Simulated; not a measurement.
## Work function of W(100): what the settings cost and change

Aim: the work function of W(100) across levels of theory at one geometry.

Main program and level: unnamed code; plane-wave DFT, PBE, built-in PAW, in the first sound run; inputs show where later runs differ.

### 1. The starting structure

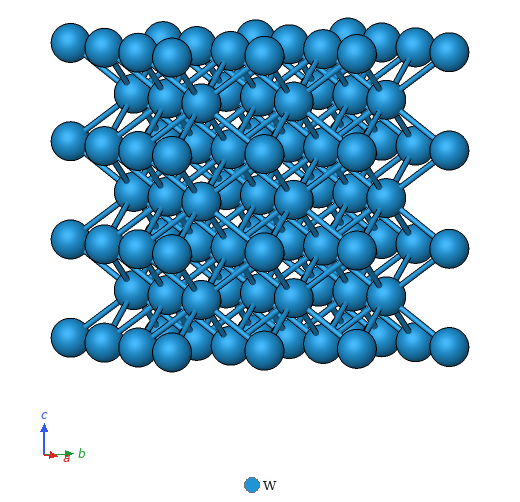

The cell as given, from the side, with the c axis up (tungsten blue). 3×3×1 cells are drawn. Some periodic images of atoms are drawn too.

The cell holds 7 atoms: 7 W. Its edges and angles: a = 3.160 Å, b = 3.160 Å, c = 27.480 Å, α = 90.0°, β = 90.0°, γ = 90.0°. Vacuum lies along c.

### 2. Slab, setting PBE, built-in PAW (420 eV)

A work function rests on the faint tail of the density, so the SCF threshold is tight. PBE on the default files comes first; the next runs keep the geometry and change functional or files, each at the cutoff that its files recommend; a relaxation and, for heavy metals, spin-orbit coupling close the ladder.

input.yaml

```yaml
crystal:
  lattice:
    - [3.16, 0.0, 0.0]
    - [0.0, 3.16, 0.0]
    - [0.0, 0.0, 27.48]
  atoms:
    - { symbol: W, position: [0.0, 0.0, 0.327510917] }
    - { symbol: W, position: [0.5, 0.5, 0.385007278] }
    - { symbol: W, position: [0.0, 0.0, 0.442503639] }
    - { symbol: W, position: [0.5, 0.5, 0.5] }
    - { symbol: W, position: [0.0, 0.0, 0.557496361] }
    - { symbol: W, position: [0.5, 0.5, 0.614992722] }
    - { symbol: W, position: [0.0, 0.0, 0.672489083] }
kpoints:
  mp_grid: { grid: [13, 13, 1] }
hamiltonian:
  xc: pbe
scf:
  occupations: { method: fermi_dirac, width: 0.1 }
  convergence: { dr2_threshold: 1.0e-09 }
efield:
  axis: 3
  dipole_correction: true
  ramp_position: 0.97
  ramp_width: 0.06
output:
  write_potential: true
  write_density: true
  volumetric_format: npy
  elf: true
```

Run with:

```sh
> dft run input.yaml --threads 2 --pin off --max-ram 3072MiB --backend cpu --events-out ev --progress --plain --runs-dir out
```

Numbers of over 12 decimals in the logs are rounded to 6 here.

The program printed:

```text
Engine: dft, aarch64-unknown-linux-gnu
Pseudopotentials: kind: paw
Pseudopotential: W, paw, valence charge 14, recommended cutoff 420 eV (normal), W.paw
Functional definition: PBE
  parameter kappa = 0.804
  parameter beta = 0.066725
  exchange = pbe_x(kappa = kappa, mu = beta*pi^2/3)
  correlation = pbe_c(beta = beta)
Crystal: 7 atoms, lattice volume = 274.404 Å³
Basis set: ecut = 420 eV, 5379 PW (Γ)
Bands: 59, of which v1, the nominal top of the filled ones, is band 49 counted from 1 (48 counted from 0)
Symmetry: 8 space group operations
k-points: 28 of 169
Non-local potential: W, projectors of the file, l = 0: 3, l = 1: 2, l = 2: 2, l = 3: 1
PAW form: soft (Blöchl's): semilocal exchange-correlation on the pseudo side does not see the compensation charge
PAW one-centre angular grid: W, 590 points (default); XC on 64 Gauss nodes
Initial density: superposition of atomic densities (neutral atoms: chi_scale 0, normalization atom), corrected by the library's trained network
Initial wavefunctions: pseudopotential atomic-orbital guess
Functional: x = pbe(κ = 0.804, μ = 0.219515), c = pbe(β = 0.066725)
SCF iter   1: F=—  HF=-72688.608949 eV  |F-HF|=—  |Δ(HF+E_count)|=         —  Δρ=5.43e-3  dr2=1.78e-1  ethr=1.77e-3  p=0.000 e·Å  D=2.35e-14 V/Å  ΔV_dip=-0.00 eV  dr2_dipole=1.14e-7  V_vac-E_F(+/−)=4.30/4.30 eV  ⟨swp⟩=8.6  Hψ=7708  notcnv=0
efield: sawtooth ramp at fractional position 0.9700 (set: `efield.ramp_position`, or a place that a band, a saddle search or an elastic batch's reference lends), width 0.0600; the density the first Hamiltonian is built on has a dipole p = 0.000 e·Å; the dipole correction subtracts the counter field D = 2.35e-14 V/Å, which shifts the + side's vacuum level by -0.00 eV against the − side's; the planar-averaged density in the ramp window peaks in size at 1.1e-5 e/Å³
preconditioner: auto → LDOS  [metal: Δε(μ)=0.043 eV  Ē_g=4.512 eV  σ=0.100 eV  W_gap=0.11  n_scr=64 (ndim 8)  ℏωp=14.5 eV  f_vac=0.520  D(μ)=6.53/eV (n_scr^D=38)  β→1.0]
SCF iter   2: F=—  HF=-72688.599090 eV  |F-HF|=—  |Δ(HF+E_count)|=   9.86e-3  Δρ=4.28e-3  dr2=1.07e-1  ethr=1.81e-4  p=-0.000 e·Å  D=-6.21e-7 V/Å  ΔV_dip=0.00 eV  dr2_dipole=2.46e-8  V_vac-E_F(+/−)=4.21/4.21 eV  ⟨swp⟩=2.4  Hψ=2871  notcnv=0
SCF iter   3: F=—  HF=-72688.588340 eV  |F-HF|=—  |Δ(HF+E_count)|=   1.08e-2  Δρ=1.45e-3  dr2=1.42e-2  ethr=1.09e-4  p=0.000 e·Å  D=1.09e-6 V/Å  ΔV_dip=-0.00 eV  dr2_dipole=2.65e-8  V_vac-E_F(+/−)=4.22/4.22 eV  ⟨swp⟩=2.2  Hψ=2549  notcnv=0
SCF iter   4: F=—  HF=-72688.587617 eV  |F-HF|=—  |Δ(HF+E_count)|=   7.23e-4  Δρ=3.63e-4  dr2=5.62e-4  ethr=1.45e-5  p=-0.000 e·Å  D=-5.24e-7 V/Å  ΔV_dip=0.00 eV  dr2_dipole=1.67e-9  V_vac-E_F(+/−)=4.21/4.21 eV  ⟨swp⟩=2.2  Hψ=2234  notcnv=0
SCF iter   5: F=—  HF=-72688.587690 eV  |F-HF|=—  |Δ(HF+E_count)|=   7.30e-5  Δρ=1.43e-4  dr2=4.99e-5  ethr=5.73e-7  p=-0.000 e·Å  D=-5.68e-7 V/Å  ΔV_dip=0.00 eV  dr2_dipole=4.54e-12  V_vac-E_F(+/−)=4.21/4.21 eV  ⟨swp⟩=2.6  Hψ=2447  notcnv=0
SCF iter   6: F=—  HF=-72688.587752 eV  |F-HF|=—  |Δ(HF+E_count)|=   6.27e-5  Δρ=5.76e-5  dr2=2.67e-5  ethr=5.09e-8  p=-0.000 e·Å  D=-2.39e-7 V/Å  ΔV_dip=0.00 eV  dr2_dipole=1.25e-12  V_vac-E_F(+/−)=4.21/4.21 eV  ⟨swp⟩=2.9  Hψ=3160  notcnv=0
SCF iter   7: F=—  HF=-72688.587756 eV  |F-HF|=—  |Δ(HF+E_count)|=   3.47e-6  Δρ=1.38e-5  dr2=4.78e-7  ethr=2.73e-8  p=-0.000 e·Å  D=-1.56e-7 V/Å  ΔV_dip=0.00 eV  dr2_dipole=2.33e-11  V_vac-E_F(+/−)=4.20/4.20 eV  ⟨swp⟩=2.0  Hψ=2239  notcnv=0
SCF iter   8: F=—  HF=-72688.588091 eV  |F-HF|=—  |Δ(HF+E_count)|=   3.35e-4  Δρ=6.15e-6  dr2=2.21e-7  ethr=4.87e-10  p=-0.000 e·Å  D=-3.65e-8 V/Å  ΔV_dip=0.00 eV  dr2_dipole=1.08e-12  V_vac-E_F(+/−)=4.21/4.21 eV  ⟨swp⟩=3.3  Hψ=3535  notcnv=0
SCF iter   9: F=—  HF=-72688.588091 eV  |F-HF|=—  |Δ(HF+E_count)|=   4.27e-8  Δρ=1.67e-6  dr2=1.76e-8  ethr=2.25e-10  p=-0.000 e·Å  D=-9.80e-9 V/Å  ΔV_dip=0.00 eV  dr2_dipole=9.18e-14  V_vac-E_F(+/−)=4.21/4.21 eV  ⟨swp⟩=2.7  Hψ=2965  notcnv=0
SCF iter  10: F=—  HF=-72688.588091 eV  |F-HF|=—  |Δ(HF+E_count)|=   1.06e-8  Δρ=5.19e-7  dr2=2.34e-9  ethr=1.79e-11  p=-0.000 e·Å  D=-2.77e-10 V/Å  ΔV_dip=0.00 eV  dr2_dipole=2.92e-14  V_vac-E_F(+/−)=4.21/4.21 eV  ⟨swp⟩=3.2  Hψ=3377  notcnv=0
SCF iter  11: F=-72688.588091 eV  HF=-72688.588091 eV  |F-HF|=8.73e-11  |Δ(HF+E_count)|=   2.18e-9  Δρ=2.56e-7  dr2=2.80e-10  ethr=1.02e-12  p=0.000 e·Å  D=1.72e-9 V/Å  ΔV_dip=-0.00 eV  dr2_dipole=1.04e-13  V_vac-E_F(+/−)=4.21/4.21 eV  ⟨swp⟩=5.1  Hψ=4089  notcnv=0
SCF 1 converged in 11 iterations: F = -72688.588091 eV  dr2 = 2.80e-10
  greatest PAW one-centre occupation: 1.000 electrons in one spin orbital (limit 2), on the W atom at site 6 (counted from 0), in its partial waves of l = 0
WARN: The output density's exchange-correlation potential varies sharply where the density is thin. Do not read a vacuum level from v_tot or v_xc, or from such a field of the output density. On a cell that repeats whose density bears no net charge and no dipole along the vacuum's axis use v_es (v_loc + v_h of the components); under efield.dipole_correction with no amplitude use v_es + v_field, which holds any externa [...]
SCF converged after 11 iterations
Free energy (F): -72688.588091 eV
Harris-Foulkes:  -72688.588091 eV  (|F-HF|=8.73e-11)
Internal energy: -72688.371975 eV  (E = F + TS)
E sigma→0 (E₀):  -72688.480033 eV
Entropy (-TS):   -0.216116 eV (-30.874 meV/atom)
Fermi energy:    6.687599 eV
Dipole field:    D = -0.000000 V/Å  (p = -0.000001 e·Å, saw-weighted, corrected)
Work function:   Φ+ = 4.2063 eV   Φ− = 4.2062 eV
Levels:          The Fermi level and band energies are counted from a zero that moves with the ramp; work functions are not
--- Per-component energies (eV) ---
  E_band       = -2105.617781
  E_kinetic    = 3138.244167
  E_local      = -147076.416724  (includes V_loc(G=0)·N_el)
  E_nonlocal   = 8.472010
  E_hartree    = 72180.284087
  E_xc         = -1860.998316
  E_vxc        = -1661.531197  (∫ρ·V_xc dr)
  E_paw        = -59937.714311  (= ΣΔE_a)
  E_vpaw       = -874.954278  (= ΣTr[D̂ρ^β])
  E_aug_tail   = -0.000408  (compensation charges beyond the density's cutoff)
  E_efield     = 0.000000  (sawtooth field / dipole correction)
  E_vefield    = 0.000000  (∫n·V_field dr)
  E_ewald      = 60859.757521
  E_smearing   = -0.216116  (= −TS)
  E_closure    = 0.000000  (closes the sum)
  Σ components = -72688.588091   (vs F -72688.588091, Δ=0.00e0)
--- Band table (eV; the first three rows and the last of 28) ---
  k-point 0: bands = [... 45 lower, 6.0550, 6.0550, 6.3780, 6.3804, 6.4315, 6.7060, 6.7060, 7.3441, ... 6 higher]
  k-point 1: bands = [... 45 lower, 6.1091, 6.1228, 6.3135, 6.4579, 6.4774, 6.6636, 7.0324, 7.4245, ... 6 higher]
  k-point 2: bands = [... 45 lower, 5.9441, 6.0066, 6.4449, 6.5348, 6.7730, 6.7863, 7.4847, 7.4897, ... 6 higher]
  k-point 27: bands = [... 45 lower, 6.2832, 6.3229, 8.4983, 8.4989, 8.5470, 8.5910, 8.5993, 8.7274, ... 6 higher]
```

It took 72 s on 2 threads of Arm Neoverse N1, shared host; peak memory 0.75 GiB; 2.3 min of CPU time.

Numbers from this step:

| Item | Value |
| --- | --- |
| energy at zero smearing | -72688.4800 eV |
| work function, upper face | 4.206 eV |

Running mean over 1.58 Å of the planar mean; the ramp of the sawtooth is left out. Table of electron's electrostatic potential energy less the Fermi level by z:

```
z (Å)  electron's electrostatic potential energy less the Fermi level (eV)
    4                                                                 4.21
    6                                                                 4.12
    8                                                                -2.56
   10                                                                -12.3
   12                                                                -12.7
   14                                                                -12.6
   16                                                                -12.7
   18                                                                -12.1
   20                                                                 1.78
   22                                                                 4.18
   24                                                                 4.21
```

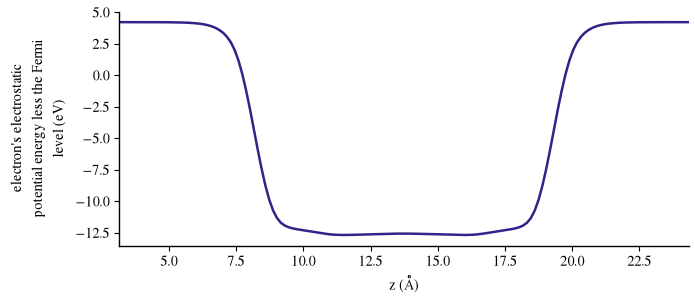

Electron's electrostatic potential energy less the Fermi level, plotted against z.

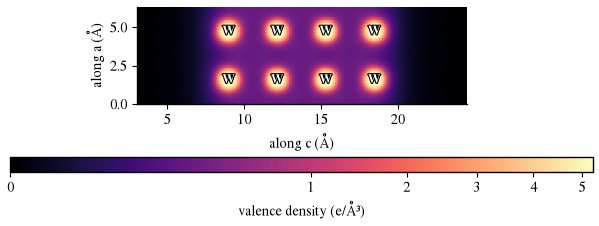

Valence density in the ca plane at fractional y = 0.000, with atoms of W within 0.2 Å of it. It is the smooth field of the valence electrons, not physical close to the nuclei. The map starts off the cell's origin, so that atoms lie inside it. The colour scale is stretched toward low values. The far vacuum is left out of the map.

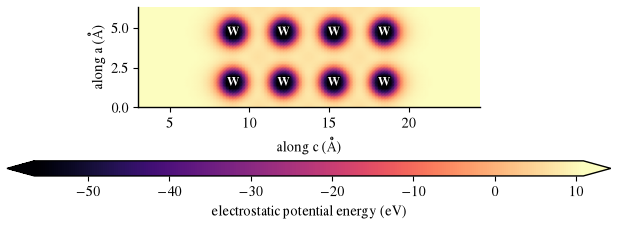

Electrostatic potential energy in the ca plane at fractional y = 0.000, with atoms of W within 0.2 Å of it. With pseudopotentials it is smooth inside the atoms' cores, unlike the true potential. The map starts off the cell's origin, so that atoms lie inside it. The far vacuum is left out of the map.

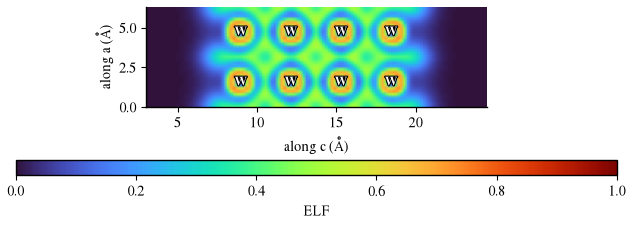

ELF in the ca plane at fractional y = 0.000, with atoms of W within 0.2 Å of it. It is the smooth field of the valence electrons, not physical close to the nuclei. The map starts off the cell's origin, so that atoms lie inside it. The far vacuum is left out of the map.

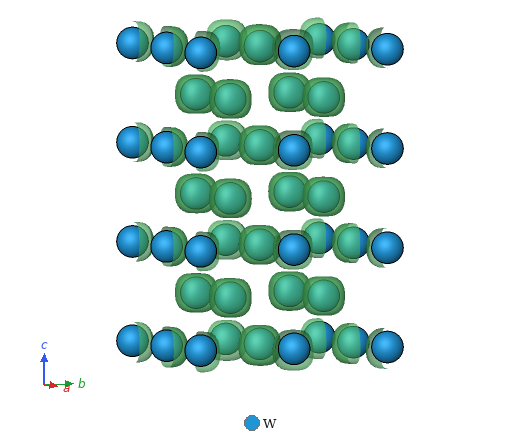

Surface of ELF = 0.66. 2×2×1 cells are drawn.

The work function is 4.206 eV.

### 3. Run

This step: plane-wave DFT, LDA, built-in PAW.

Edit input.yaml of step 2 so:

```diff
@@ -16,3 +16,3 @@
 hamiltonian:
-  xc: pbe
+  xc: lda
 scf:
@@ -29,2 +29 @@
   volumetric_format: npy
-  elf: true
```

The program printed:

```text
[...]
Crystal: 7 atoms, lattice volume = 274.404 Å³
Basis set: ecut = 420 eV, 5379 PW (Γ)
Bands: 59, of which v1, the nominal top of the filled ones, is band 49 counted from 1 (48 counted from 0)
Symmetry: 8 space group operations
k-points: 28 of 169
[...]
k-point 0: bands = [... 45 lower, 5.7345, 5.7345, 6.0353, 6.0561, 6.1082, 6.3910, 6.3910, 6.9817, ... 6 higher]
  k-point 1: bands = [... 45 lower, 5.7805, 5.8005, 5.9769, 6.1370, 6.1561, 6.3268, 6.7145, 7.0696, ... 6 higher]
  k-point 2: bands = [... 45 lower, 5.6196, 5.6849, 6.1165, 6.2075, 6.4440, 6.4505, 7.1594, 7.1646, ... 6 higher]
  k-point 27: bands = [... 45 lower, 6.0365, 6.0762, 8.1835, 8.1922, 8.2082, 8.2543, 8.3106, 8.4319, ... 6 higher]
[key lines of the parts left out:]
SCF converged after 11 iterations
Free energy (F): -70902.977787 eV
Fermi energy:    6.368975 eV
Dipole field:    D = -0.000000 V/Å  (p = -0.000000 e·Å, saw-weighted, corrected)
Work function:   Φ+ = 4.4969 eV   Φ− = 4.4968 eV
```

Elapsed: 69 s, on 2 threads; peak memory 0.74 GiB.

The work function is 4.497 eV, +0.291 eV from the run “PBE, built-in PAW (420 eV)”, at 0.98 times its CPU time.

### 4. Slab

This step: plane-wave DFT, PBEsol, built-in PAW.

Edit input.yaml of step 3 so:

```diff
@@ -16,3 +16,3 @@
 hamiltonian:
-  xc: lda
+  xc: pbesol
 scf:
```

The program printed:

```text
[...]
Crystal: 7 atoms, lattice volume = 274.404 Å³
Basis set: ecut = 420 eV, 5379 PW (Γ)
Bands: 59, of which v1, the nominal top of the filled ones, is band 49 counted from 1 (48 counted from 0)
Symmetry: 8 space group operations
k-points: 28 of 169
[...]
k-point 0: bands = [... 45 lower, 5.9281, 5.9281, 6.2464, 6.2521, 6.3038, 6.5800, 6.5800, 7.1951, ... 6 higher]
  k-point 1: bands = [... 45 lower, 5.9772, 5.9941, 6.1778, 6.3302, 6.3505, 6.5333, 6.9062, 7.2805, ... 6 higher]
  k-point 2: bands = [... 45 lower, 5.8130, 5.8764, 6.3164, 6.4064, 6.6433, 6.6493, 7.3568, 7.3613, ... 6 higher]
  k-point 27: bands = [... 45 lower, 6.1671, 6.2068, 8.3709, 8.3733, 8.4102, 8.4563, 8.4728, 8.6003, ... 6 higher]
[key lines of the parts left out:]
SCF converged after 10 iterations
Free energy (F): -71790.266449 eV
Fermi energy:    6.556631 eV
Dipole field:    D = 0.000000 V/Å  (p = 0.000000 e·Å, saw-weighted, corrected)
Work function:   Φ+ = 4.3048 eV   Φ− = 4.3048 eV
```

Wall time 82 s (2 threads); peak memory 0.75 GiB; 2.3 min of CPU time.

The work function is 4.305 eV, +0.099 eV from the run “PBE, built-in PAW (420 eV)”, at 1.0 times its CPU time.

### 5. Run

This step: plane-wave DFT, RPBE, built-in PAW.

Edit input.yaml of step 4 so:

```diff
@@ -16,3 +16,3 @@
 hamiltonian:
-  xc: pbesol
+  xc: rpbe
 scf:
```

The program printed:

```text
[...]
Crystal: 7 atoms, lattice volume = 274.404 Å³
Basis set: ecut = 420 eV, 5379 PW (Γ)
Bands: 59, of which v1, the nominal top of the filled ones, is band 49 counted from 1 (48 counted from 0)
Symmetry: 8 space group operations
k-points: 28 of 169
[...]
k-point 0: bands = [... 45 lower, 6.1790, 6.1790, 6.5088, 6.5240, 6.5745, 6.8281, 6.8281, 7.4803, ... 6 higher]
  k-point 1: bands = [... 45 lower, 6.2408, 6.2503, 6.4514, 6.5956, 6.6012, 6.7928, 7.1611, 7.5607, ... 6 higher]
  k-point 2: bands = [... 45 lower, 6.0761, 6.1373, 6.5713, 6.6608, 6.9041, 6.9230, 7.6138, 7.6162, ... 6 higher]
  k-point 27: bands = [... 45 lower, 6.3890, 6.4288, 8.6157, 8.6160, 8.6833, 8.7158, 8.7361, 8.8521, ... 6 higher]
[key lines of the parts left out:]
SCF converged after 11 iterations
Free energy (F): -72777.937402 eV
Fermi energy:    6.813455 eV
Dipole field:    D = -0.000001 V/Å  (p = -0.000001 e·Å, saw-weighted, corrected)
Work function:   Φ+ = 4.0519 eV   Φ− = 4.0519 eV
```

Wall time 92 s (2 threads); peak memory 0.75 GiB.

The work function is 4.052 eV, -0.154 eV from the run “PBE, built-in PAW (420 eV)”, at 1.0 times its CPU time.

### 6. Run

This step: plane-wave DFT, r2SCAN, built-in PAW.

Edit input.yaml of step 5 so:

```diff
@@ -16,3 +16,3 @@
 hamiltonian:
-  xc: rpbe
+  xc: r2scan
 scf:
```

The program printed:

```text
[...]
Crystal: 7 atoms, lattice volume = 274.404 Å³
Basis set: ecut = 500 eV, 6921 PW (Γ), exchange–correlation on 96×96×864 points (64 copies of the dense FFT grid, shifted against one another)
Bands: 59, of which v1, the nominal top of the filled ones, is band 49 counted from 1 (48 counted from 0)
Symmetry: 8 space group operations
k-points: 28 of 169
[...]
k-point 0: bands = [... 45 lower, 5.9492, 5.9492, 6.3241, 6.3884, 6.4381, 6.6318, 6.6318, 7.3291, ... 6 higher]
  k-point 1: bands = [... 45 lower, 6.0466, 6.0667, 6.3264, 6.3948, 6.4389, 6.6123, 7.0064, 7.4198, ... 6 higher]
  k-point 2: bands = [... 45 lower, 5.8947, 5.9489, 6.3664, 6.4690, 6.7455, 6.8206, 7.4673, 7.4856, ... 6 higher]
  k-point 27: bands = [... 45 lower, 6.1122, 6.1559, 8.4954, 8.5005, 8.6092, 8.6340, 8.7635, 8.8128, ... 6 higher]
[key lines of the parts left out:]
SCF converged after 12 iterations
Free energy (F): -72775.353031 eV
Fermi energy:    6.645748 eV
Dipole field:    D = 0.000000 V/Å  (p = 0.000000 e·Å, saw-weighted, corrected)
Work function:   Φ+ = 4.1671 eV   Φ− = 4.1671 eV
```

Elapsed: 2.9 min, on 2 threads; peak memory 1.2 GiB.

The work function is 4.167 eV, -0.039 eV from the run “PBE, built-in PAW (420 eV)”, at 2.1 times its CPU time.

### 7. Run

This step: plane-wave DFT, PBE, JTH PAW.

Edit input.yaml of step 6 so:

```diff
@@ -16,3 +16,4 @@
 hamiltonian:
-  xc: r2scan
+  xc: pbe
+  pseudopotentials: { kind: paw, source: jth }
 scf:
```

The program printed:

```text
[...]
k-point 0: bands = [... 45 lower, 5.7128, 5.7128, 6.0306, 6.0389, 6.0816, 6.3614, 6.3614, 7.0047, ... 6 higher]
  k-point 1: bands = [... 45 lower, 5.7654, 5.7793, 5.9693, 6.1100, 6.1349, 6.3233, 6.6864, 7.0836, ... 6 higher]
  k-point 2: bands = [... 45 lower, 5.5987, 5.6611, 6.1043, 6.1925, 6.4285, 6.4437, 7.1391, 7.1480, ... 6 higher]
  k-point 27: bands = [... 45 lower, 5.9278, 5.9678, 8.1478, 8.1491, 8.1994, 8.2428, 8.2489, 8.3758, ... 6 higher]
[key lines of the parts left out:]
SCF converged after 12 iterations
Free energy (F): -72400.732242 eV
Fermi energy:    6.343247 eV
Dipole field:    D = 0.000000 V/Å  (p = 0.000000 e·Å, saw-weighted, corrected)
Work function:   Φ+ = 4.2091 eV   Φ− = 4.2091 eV
```

Run time: 5.5 min. Hardware: 2 threads; peak memory 2.2 GiB.

The work function is 4.209 eV, +0.003 eV from the run “PBE, built-in PAW (420 eV)”, at 4.4 times its CPU time.

### 8. Run

This step: plane-wave DFT, PBE, norm-conserving.

Edit input.yaml of step 7 so:

```diff
@@ -17,3 +17,3 @@
   xc: pbe
-  pseudopotentials: { kind: paw, source: jth }
+  pseudopotentials: { kind: nc }
 scf:
```

The program printed:

```text
[...]
Crystal: 7 atoms, lattice volume = 274.404 Å³
Basis set: ecut = 1006.821291 eV, 19939 PW (Γ)
Bands: 59, of which v1, the nominal top of the filled ones, is band 49 counted from 1 (48 counted from 0)
Symmetry: 8 space group operations
k-points: 28 of 169
[...]
k-point 0: bands = [... 45 lower, 6.0249, 6.0249, 6.3474, 6.3487, 6.3985, 6.6751, 6.6751, 7.3143, ... 6 higher]
  k-point 1: bands = [... 45 lower, 6.0784, 6.0922, 6.2826, 6.4252, 6.4472, 6.6336, 7.0006, 7.3942, ... 6 higher]
  k-point 2: bands = [... 45 lower, 5.9132, 5.9751, 6.4147, 6.5049, 6.7406, 6.7552, 7.4524, 7.4586, ... 6 higher]
  k-point 27: bands = [... 45 lower, 6.2446, 6.2847, 8.4605, 8.4611, 8.5135, 8.5574, 8.5612, 8.6889, ... 6 higher]
[key lines of the parts left out:]
SCF converged after 11 iterations
Free energy (F): -14443.275147 eV
Fermi energy:    6.655030 eV
Dipole field:    D = 0.000000 V/Å  (p = 0.000000 e·Å, saw-weighted, corrected)
Work function:   Φ+ = 4.2075 eV   Φ− = 4.2075 eV
```

Elapsed: 5.1 min, on 2 threads; peak memory 1.9 GiB; 9.6 min of CPU time.

The work function is 4.207 eV, +0.001 eV from the run “PBE, built-in PAW (420 eV)”, at 4.2 times its CPU time.

(Part 1 of 2 ends here.)

[Logs are printed without paths, hosts, clocks, repeated set-up lines and the standing remarks that a program may print on its own settings, such as how far it seeks lower states.]

[Hosts, paths, dates, database ids (printed as entryN), source tags and the programs' standing remarks are cut or masked in the printed files.]

[Maps of the electrostatic potential energy from the program leave out the sawtooth potential of an applied field or a dipole correction, so their vacuum need not be flat; planar profiles and work functions include it.]
